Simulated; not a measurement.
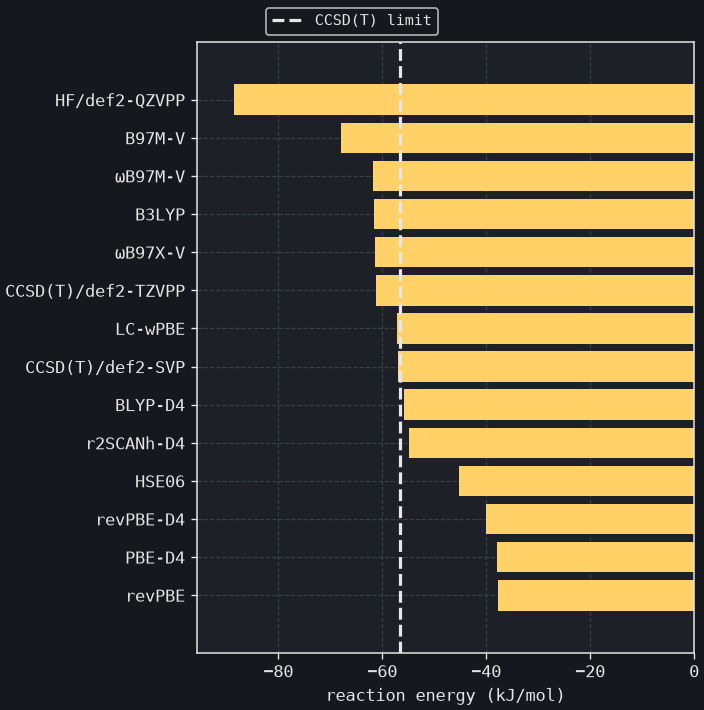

Electronic reaction energy of CH₉AlSiSn ([CH3][SnH]([AlH2])[SiH3]) + AsH₃O (O[AsH2]) → SiAsH₅O ([SiH3]O[AsH2]) + CH₇AlSn ([CH3][SnH2][AlH2]) (SMILES in brackets) at several levels (functionals in def2-TZVPP unless a basis is named), isolated molecules at PBE0-D4 triple-zeta geometries, minima by their frequencies, no zero-point or thermal terms. The line is frozen-core CCSD(T) at the basis limit (MP2 extrapolated from triple and quadruple zeta, plus CCSD(T) less MP2 in a smaller set). No dispersion term is added to B3LYP, LC-wPBE, HSE06 and revPBE. The distance of CCSD(T)/def2-TZVPP and CCSD(T)/def2-SVP to the limit includes basis error. Core potentials past Kr. The limit lies 4.5 kJ/mol from CCSD(T)/def2-TZVPP, so the line itself is uncertain by a part of that.

> What do zero-point energy and temperature add?

Zero-point change −6.1 kJ/mol; at 298.15 K and 1 bar the CCSD(T) limit plus thermal terms gives an enthalpy of reaction of −64.4 and a free energy of −66.6 kJ/mol (harmonic PBE0-D4 modes, ideal gas).

> What range do the values span, the line included?

From −88.6 kJ/mol (HF/def2-QZVPP) to −37.8 kJ/mol (revPBE).

Caveats: no scalar relativity up to krypton; outer-core shells are correlated without core-valence functions, which makes the correlated values less sure; spin-orbit coupling is left out, and with Sn it can shift these values.
